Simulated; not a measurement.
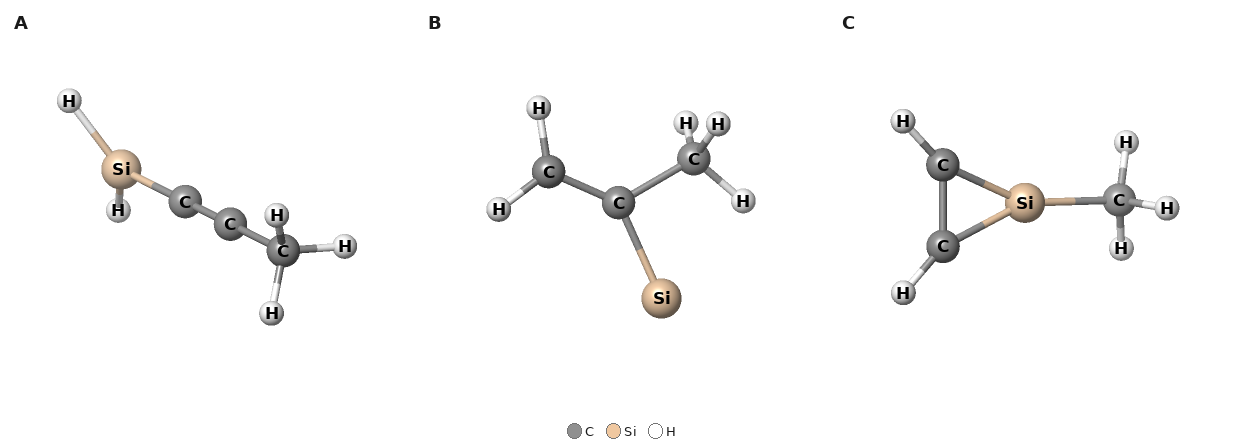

3 stationary structures of one formula. Charge +1, singlet. Geometries: PBE0-D4/def2-TZVP. Electronic energies: ωB97M-V/def2-TZVPP, without zero-point energy. No frequency run is at hand to confirm each as a minimum. Each is one conformer, not always the lowest.

**Rank them by energy, lowest first.**

C is lowest; B lies 0.329 eV above it, A lies 0.481 eV above it.

Cost: 3 timed runs behind this (wB97M-V/def2-TZVPP; inputs of 9 atoms) took 5 to 5.5 s of wall time each, on 2 threads of AMD EPYC 9R14. The hosts were shared with other jobs. The program was a development build.
